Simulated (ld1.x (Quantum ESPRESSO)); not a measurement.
# How the rcutus of the s waves shapes a PAW potential for Dy

One potential is built and tested. Then the rcutus of the s waves is changed, to learn what it costs or gains.

Program: ld1.x (Quantum ESPRESSO) 7.5. Reference atom: PBE, scalar-relativistic, spherical and spin-unpolarised. All values are calculated.

2 further runs of the same task are left out: 2 that didn't finish.

### Step 1. The atom and the settings

The settings as typed:

```
element                 : dysprosium (Dy, Z = 66)
type                    : PAW
frozen core             : [Kr] 4d10
valence charge          : 20
reference configuration : 4f10 5s2 5p6 5d0 6s1 6p0 (charge +1)
partial waves           : 5s (bound): rcut 1.80, rcutus 2.44 bohr; 6s (bound): rcut 1.80, rcutus 2.44 bohr; 5p (bound): rcut 2.00, rcutus 2.25 bohr; 6p (bound, empty): rcut 2.00, rcutus 2.25 bohr; 5d (bound, empty): rcut 1.75, rcutus 2.05 bohr; 5d channel at 0.95 Ry: rcut 1.75, rcutus 2.05 bohr; 4f (bound): rcut 0.90, rcutus 1.05 bohr; 4f channel at -0.35 Ry: rcut 0.90, rcutus 1.05 bohr
local potential         : all-electron potential smoothed inside 0.90 bohr (lloc = -2)
core correction         : Bessel-smoothed model core inside 1.05 bohr
augmentation charge     : BESSEL, radius 0.80 bohr
```

An earlier all-electron run gives the scale for the radii.

All-electron outer shells of the reference configuration (PBE, scalar-relativistic, ld1.x):

```tsv
shell	level (eV)	outermost node (bohr)	outermost maximum (bohr)
4p	-298.01	0.28	0.51
4d	-159.43	0.26	0.53
5s	-55.41	0.63	1.16
5p	-31.83	0.67	1.33
4f	-9.54	–	0.54
6s	-8.85	1.57	3.23
5d	-6.86	0.76	2.01
6p	-5.43	1.89	4.20
```

### Step 2. The first potential

Contents of Dy.in:

```
 &input
   title='Dy', zed=66., rel=1, dft='PBE', iswitch=3,
   config='[Xe] 4f10 5d0 6s1 6p0',
   nld=4, rlderiv=2.65, eminld=-6.0, emaxld=5.0, deld=0.02
 /
 &inputp
   pseudotype=3, lpaw=.true., tm=.true., lloc=-2, rcloc=0.90,
   nlcc=.true., new_core_ps=.true., rcore=1.05,
   which_augfun='BESSEL', rmatch_augfun=0.80,
   file_pseudopw='Dy.UPF', file_wfcaegen='ae.wfc', file_wfcncgen='nc.wfc', file_beta='beta', file_chi='chi', file_wfcusgen='us.wfc'
 /
8
5S  1  0   2.00   0.00  1.80  2.44  0.0
6S  2  0   1.00   0.00  1.80  2.44  0.0
5P  2  1   6.00   0.00  2.00  2.25  0.0
6P  3  1   0.00   0.00  2.00  2.25  0.0
5D  3  2   0.00   0.00  1.75  2.05  0.0
5D  3  2   0.00   0.95  1.75  2.05  0.0
4F  4  3  10.00   0.00  0.90  1.05  0.0
4F  4  3   0.00  -0.35  0.90  1.05  0.0
 &test
   configts(1)='4f10 5s2 5p6 5d0 6s1 6p0'
 /
```

Command:

```console
$ ld1.x < Dy.in > Dy.out
```

What the program wrote to Dy.out (without the banner and most projector matrices):

```text
     Program LD1 v.7.5
     --------------------------- All-electron run ----------------------------

     Dy
     scalar relativistic calculation

     atomic number is 66.00
     dft =PBE   lsd =0 sic =0 latt =0  beta=0.20 tr2=1.0E-14
     Exchange-correlation= PBE
                           (   1   4   3   4   0   0   0)
     mesh =1265 r(mesh) = 100.51885 a.u. xmin = -7.00 dx = 0.01250
     1 Ry =  13.60569312 eV, c = 137.03599908

     n l     nl                  e(Ry)          e(Ha)          e(eV)
     1 0     1S 1( 2.00)     -3944.6221     -1972.3110    -53669.3178
     2 0     2S 1( 2.00)      -657.2599      -328.6299     -8942.4762
     2 1     2P 1( 6.00)      -583.1823      -291.5911     -7934.5991
     3 0     3S 1( 2.00)      -146.6640       -73.3320     -1995.4656
     3 1     3P 1( 6.00)      -123.9275       -61.9637     -1686.1193
     4 0     4S 1( 2.00)       -29.3860       -14.6930      -399.8174
     4 1     4P 1( 6.00)       -21.9032       -10.9516      -298.0087
     3 2     3D 1(10.00)       -94.7117       -47.3559     -1288.6184
     5 0     5S 1( 2.00)        -4.0729        -2.0365       -55.4153
     5 1     5P 1( 6.00)        -2.3395        -1.1697       -31.8301
     4 2     4D 1(10.00)       -11.7180        -5.8590      -159.4311
     4 3     4F 1(10.00)        -0.7011        -0.3505        -9.5387
     5 2     5D 1( 0.00)        -0.5045        -0.2522        -6.8635
     6 0     6S 1( 1.00)        -0.6501        -0.3250        -8.8448
     6 1     6P 1( 0.00)        -0.3988        -0.1994        -5.4261

     final scf error:  8.4E-15 reached in  30 iterations

     Etot =  -24314.060091 Ry,  -12157.030046 Ha, -330809.640177 eV

     Ekin =   26234.314907 Ry,   13117.157454 Ha,  356936.037917 eV
     Encl =  -59474.229770 Ry,  -29737.114885 Ha, -809188.118971 eV
     Eh   =    9451.568615 Ry,    4725.784308 Ha,  128595.142110 eV
     Exc  =    -525.713844 Ry,    -262.856922 Ha,   -7152.701234 eV

     normalization and overlap integrals

     s(1S/1S) =  1.000000  <r> =   0.0211  <r2> =    0.0006  r(max) =   0.0134
     s(2S/2S) =  1.000000  <r> =   0.0898  <r2> =    0.0095  r(max) =   0.0760
     s(2P/2P) =  1.000000  <r> =   0.0795  <r2> =    0.0077  r(max) =   0.0614
     s(3S/3S) =  1.000000  <r> =   0.2345  <r2> =    0.0628  r(max) =   0.2145
     s(3P/3P) =  1.000000  <r> =   0.2334  <r2> =    0.0631  r(max) =   0.2118
     s(4S/4S) =  1.000000  <r> =   0.5299  <r2> =    0.3170  r(max) =   0.4955
     s(4P/4P) =  1.000000  <r> =   0.5616  <r2> =    0.3589  r(max) =   0.5145
     s(3D/3D) =  1.000000  <r> =   0.2121  <r2> =    0.0528  r(max) =   0.1734
     s(5S/5S) =  1.000000  <r> =   1.3010  <r2> =    1.9070  r(max) =   1.1593
     s(5P/5P) =  1.000000  <r> =   1.5428  <r2> =    2.7120  r(max) =   1.3302
     s(4D/4D) =  1.000000  <r> =   0.6098  <r2> =    0.4318  r(max) =   0.5341
     s(4F/4F) =  1.000000  <r> =   0.8748  <r2> =    1.0578  r(max) =   0.5408
     s(5D/5D) =  1.000000  <r> =   2.7987  <r2> =    9.4978  r(max) =   2.0094
     s(6S/6S) =  1.000000  <r> =   3.7169  <r2> =   15.5613  r(max) =   3.2312
     s(6P/6P) =  1.000000  <r> =   4.8297  <r2> =   26.2740  r(max) =   4.2011

     ------------------------ End of All-electron run ------------------------

     --------------------- Generating PAW atomic setup --------------------

      Generating local potential from pseudized AE potential:
      Matching radius rcloc =   0.9000
      Enforcing V''(0)=0 (lloc=-2)

      Local pseudo, rcloc= 0.892 Estimated cut-off energy=    39.87 Ry

      Computing core charge for nlcc:

       r > 1.06 : true rho core
      Core charge pseudized with two Bessel functions
      Integrated core pseudo-charge :  13.89
      Wfc-us  5S rcutus= 2.424  Estimated cut-off energy=     9.72 Ry
      Wfc-us  6S rcutus= 2.424  Estimated cut-off energy=    19.88 Ry
      Wfc-us  5P rcutus= 2.249  Estimated cut-off energy=    16.61 Ry
      Wfc-us  6P rcutus= 2.249  Estimated cut-off energy=    29.96 Ry
      Wfc-us  5D rcutus= 2.035  Estimated cut-off energy=    26.79 Ry
      Wfc-us  5D rcutus= 2.035  Estimated cut-off energy=    30.67 Ry
      Wfc-us  4F rcutus= 1.062  Estimated cut-off energy=   139.43 Ry
      Wfc-us  4F rcutus= 1.062  Estimated cut-off energy=   141.77 Ry

     Required augmentation: BESSEL   radius:    0.800000
     Suggested rho cutoff for augmentation: 237.49 Ry

     Estimated PAW energy = -776.676624 Ryd

     The PAW screened D coefficients
     9.48127     9.93674     0.00000     0.00000     0.00000     0.00000
     0.00000     0.00000
     9.93674     8.62617     0.00000     0.00000     0.00000     0.00000
     0.00000     0.00000
     0.00000     0.00000     2.78034     1.75664     0.00000     0.00000
     0.00000     0.00000
     0.00000     0.00000     1.75664     0.89200     0.00000     0.00000
     0.00000     0.00000
     0.00000     0.00000     0.00000     0.00000     0.41763     0.45846
     0.00000     0.00000
     0.00000     0.00000     0.00000     0.00000     0.45846     0.51692
     0.00000     0.00000
     0.00000     0.00000     0.00000     0.00000     0.00000     0.00000
    -3.37297    -1.94104
     0.00000     0.00000     0.00000     0.00000     0.00000     0.00000
    -1.94104    -1.11546

     The PAW descreened D coefficients (US)
     5.02999    -7.88864     0.00000     0.00000     0.00000     0.00000
     0.00000     0.00000
    -7.88864    -7.93176     0.00000     0.00000     0.00000     0.00000
     0.00000     0.00000
     0.00000     0.00000     2.11415    -2.60434     0.00000     0.00000
     0.00000     0.00000
     0.00000     0.00000    -2.60434    -2.06710     0.00000     0.00000
     0.00000     0.00000
     0.00000     0.00000     0.00000     0.00000    -0.55306    -0.41932
     0.00000     0.00000
     0.00000     0.00000     0.00000     0.00000    -0.41932    -0.26287
     0.00000     0.00000
     0.00000     0.00000     0.00000     0.00000     0.00000     0.00000
    10.79999     6.49363
     0.00000     0.00000     0.00000     0.00000     0.00000     0.00000
     6.49363     3.90394

     ------------------- End of pseudopotential generation -------------------

     [... the all-electron block is printed once more ...]


     Computing logarithmic derivative in   2.66210
     Computing logarithmic derivative in   2.66210
     Computing the partial wave expansion
     R is outside the sphere for l=    0 j= 0.00
     R is outside the sphere for l=    0 j= 0.00
     R is outside the sphere for l=    1 j= 0.00
     R is outside the sphere for l=    1 j= 0.00
     R is outside the sphere for l=    2 j= 0.00
     R is outside the sphere for l=    2 j= 0.00
     R is outside the sphere for l=    3 j= 0.00
     R is outside the sphere for l=    3 j= 0.00

     ---------------------- Testing the pseudopotential ----------------------

     Dy
     scalar relativistic calculation

     atomic number is 66.00   valence charge is 20.00
     dft = SLA  PW   PBX  PBC   lsd =0 sic =0 latt =0  beta=0.20 tr2=1.0E-14
     mesh =1265 r(mesh) = 100.51885 xmin = -7.00 dx = 0.01250

     n l     nl             e AE (Ry)        e PS (Ry)    De AE-PS (Ry)
     4 3     4F   1(10.00)       -0.70108       -0.70107       -0.00002
     1 0     5S   1( 2.00)       -4.07295       -4.07296        0.00001
     2 1     5P   1( 6.00)       -2.33947       -2.33948        0.00001
     3 2     5D   1( 0.00)       -0.50446       -0.50447        0.00001
     2 0     6S   1( 1.00)       -0.65008       -0.65010        0.00002
     3 1     6P   1( 0.00)       -0.39881       -0.39882        0.00001

     eps = 3.9E-15  iter =  8

     Etot =  -24314.060091 Ry,  -12157.030046 Ha, -330809.640177 eV
     Etotps =  -776.676456 Ry,    -388.338228 Ha,  -10567.221512 eV

     Ekin =     561.685456 Ry,     280.842728 Ha,    7642.119943 eV
     Encl =   -1086.956364 Ry,    -543.478182 Ha,  -14788.794730 eV
     Ehrt =     274.308356 Ry,     137.154178 Ha,    3732.155313 eV
     Ecxc =    -525.713903 Ry,    -262.856952 Ha,   -7152.702039 eV
     (Ecc =     -37.757663 Ry,     -18.878831 Ha,    -513.719169 eV)

     ---------------------- End of pseudopotential test ----------------------
```

Run time: 2.2 s. Hardware: 1 thread, shared host. (Generation and the later configuration tests together.)

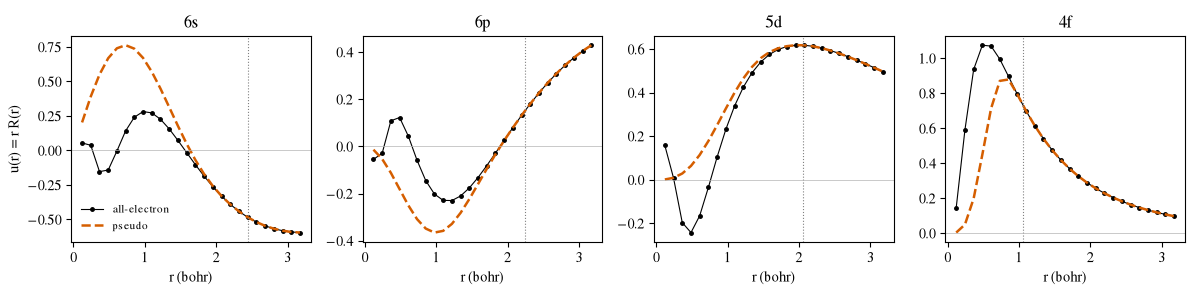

Bound waves of the atom and their pseudo partners (6s, 6p, 5d, 4f), with the matching radii dotted. The curves join 26 sampled radii, too few to resolve the innermost nodes.

### Step 3. Configuration tests

Contents of Dy.test.in:

```
 &input
   title='Dy', zed=66., rel=1, dft='PBE', iswitch=2,
   config='[Xe] 4f10 5d0 6s1 6p0'
 /
 &test
   file_pseudo='Dy.UPF', nconf=8,
   configts(1)='4f10 5s2 5p6 5d0 6s1 6p0',
   configts(2)='4f10 5s2 5p6 5d0 6s2 6p0',
   configts(3)='4f10 5s2 5p6 5d0 6s0 6p0',
   configts(4)='4f9 5s2 5p6 5d0 6s0 6p0',
   configts(5)='4f10 5s2 5p6 5d0 6s1.5 6p0',
   configts(6)='4f10 5s2 5p6 5d1 6s1 6p0',
   configts(7)='4f8 5s2 5p6 5d0 6s0 6p0',
   configts(8)='4f10 5s2 5p6 5d0.5 6s1.5 6p0'
 /
```

Command:

```console
$ ld1.x < Dy.test.in > Dy.test.out
```

Dy.test.out, the pseudopotential blocks:

```text
     ---------------------- Testing the pseudopotential ----------------------

     Dy
     scalar relativistic calculation

     atomic number is 66.00   valence charge is 20.00
     dft =SLA  PW   PBX  PBC   lsd =0 sic =0 latt =0  beta=0.20 tr2=1.0E-14
     mesh =1265 r(mesh) = 100.51885 xmin = -7.00 dx = 0.01250

     n l     nl             e AE (Ry)        e PS (Ry)    De AE-PS (Ry)
     4 3     4F   1(10.00)       -0.70108       -0.70107       -0.00002
     1 0     5S   1( 2.00)       -4.07295       -4.07296        0.00001
     2 1     5P   1( 6.00)       -2.33947       -2.33948        0.00001
     3 2     5D   1( 0.00)       -0.50446       -0.50447        0.00001
     2 0     6S   1( 1.00)       -0.65008       -0.65010        0.00002
     3 1     6P   1( 0.00)       -0.39881       -0.39882        0.00001

     eps = 3.8E-15  iter =  8

     Etot =  -24314.060091 Ry,  -12157.030046 Ha, -330809.640177 eV
     Etotps =  -776.676456 Ry,    -388.338228 Ha,  -10567.221512 eV

     Ekin =     561.685456 Ry,     280.842728 Ha,    7642.119943 eV
     Encl =   -1086.956364 Ry,    -543.478182 Ha,  -14788.794730 eV
     Ehrt =     274.308356 Ry,     137.154178 Ha,    3732.155313 eV
     Ecxc =    -525.713903 Ry,    -262.856952 Ha,   -7152.702039 eV
     (Ecc =     -37.757663 Ry,     -18.878831 Ha,    -513.719169 eV)

     ---------------------- End of pseudopotential test ----------------------

     ---------------------- Testing the pseudopotential ----------------------

     Dy
     [...]
     n l     nl             e AE (Ry)        e PS (Ry)    De AE-PS (Ry)
     4 3     4F   1(10.00)       -0.22844       -0.23192        0.00348
     1 0     5S   1( 2.00)       -3.59539       -3.59593        0.00053
     2 1     5P   1( 6.00)       -1.86308       -1.86378        0.00069
     3 2     5D   1( 0.00)       -0.08603       -0.08658        0.00054
     2 0     6S   1( 2.00)       -0.27532       -0.27439       -0.00094
     3 1     6P   1( 0.00)       -0.08520       -0.08561        0.00041

     eps = 6.1E-16  iter = 26

     Etot =  -24314.518395 Ry,  -12157.259197 Ha, -330815.875713 eV
     Etotps =  -777.134319 Ry,    -388.567160 Ha,  -10573.451065 eV
     dEtot_ae =      -0.458303 Ry
     dEtot_ps =      -0.457864 Ry,   Delta E=      -0.000440 Ry

     [...]
     ---------------------- End of pseudopotential test ----------------------

     ---------------------- Testing the pseudopotential ----------------------

     Dy
     [...]
     n l     nl             e AE (Ry)        e PS (Ry)    De AE-PS (Ry)
     4 3     4F   1(10.00)       -1.25505       -1.25157       -0.00348
     1 0     5S   1( 2.00)       -4.63290       -4.63156       -0.00134
     2 1     5P   1( 6.00)       -2.89505       -2.89466       -0.00040
     3 2     5D   1( 0.00)       -0.99648       -0.99662        0.00014
     2 0     6S   1( 0.00)       -1.06688       -1.06674       -0.00014
     3 1     6P   1( 0.00)       -0.74504       -0.74652        0.00148

     eps = 1.2E-15  iter = 30

     Etot =  -24313.202567 Ry,  -12156.601283 Ha, -330797.972961 eV
     Etotps =  -775.817821 Ry,    -387.908911 Ha,  -10555.539197 eV
     dEtot_ae =       0.857525 Ry
     dEtot_ps =       0.858634 Ry,   Delta E=      -0.001110 Ry

     [...]
     ---------------------- End of pseudopotential test ----------------------
```

5 tests gave no usable energy difference (4f9 5s2 5p6 5d0 6s0 6p0; 4f10 5s2 5p6 5d0 6s1.5 6p0; 4f10 5s2 5p6 5d1 6s1 6p0; 4f8 5s2 5p6 5d0 6s0 6p0; others); the test run stopped with "negative rho".

Excitation and ionisation energies from 4f10 5s2 5p6 5d0 6s1 6p0, with the error of the potential.

| valence configuration | charge | ΔE all-electron (eV) | error AE − PS (meV) |
| --- | --- | --- | --- |
| 4f10 5s2 5p6 5d0 6s2 6p0 | 0 | -6.236 | -6.0 |
| 4f10 5s2 5p6 5d0 6s0 6p0 | +2 | 11.667 | -15 |

### Step 4. Does it scatter like the atom?

Taken from the files of the generation run. The phase is arctan(r·u′/u) with u = r·R, unwrapped, with energies in Ry. A pole is an energy at which the radial function vanishes at the test radius. The pseudo phase is shifted by a multiple of π to meet the all-electron one at the reference energy. Levels narrower than the energy grid can be missing from the poles. Left out: s, p, where the overlap operator is not positive , so their phases aren't trusted. The last column is the largest difference on the grid between −1 and +1 Ry.

```tsv
channel	radius (bohr)	reference (Ry)	poles AE	poles PS	window around the reference with phases within 0.05 rad (Ry)	largest difference near zero (rad)
d	2.66	-0.50	0.61	0.61	below 3.5	0.000
f	2.66	-0.70	-0.65, 3.87	-0.65, 3.86	the whole range	0.000
```

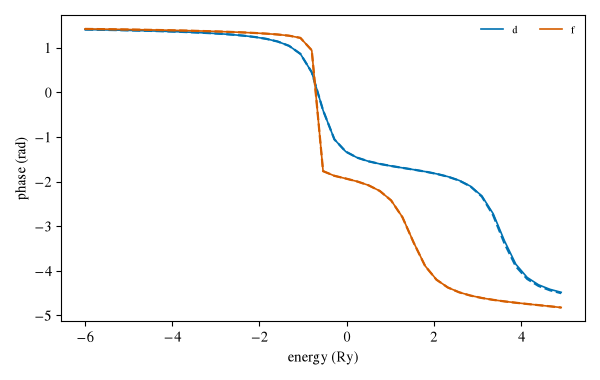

All-electron (solid) and pseudo (dashed) phases against energy.

### Step 5. Cutoff and ghost test in a Bessel basis

A separate test, outside the generator: the pseudo-atom's Hamiltonian at the reference potential is diagonalised in spherical Bessel functions j_l(qr) that vanish at 20 bohr, with q² up to the cutoff.

No cutoffs are read. The overlap operator is not positive in s, p (lowest eigenvalue -0.195), so the test is not defined there. The ghost test is not conclusive.

(Continued in part 2 of 2.)
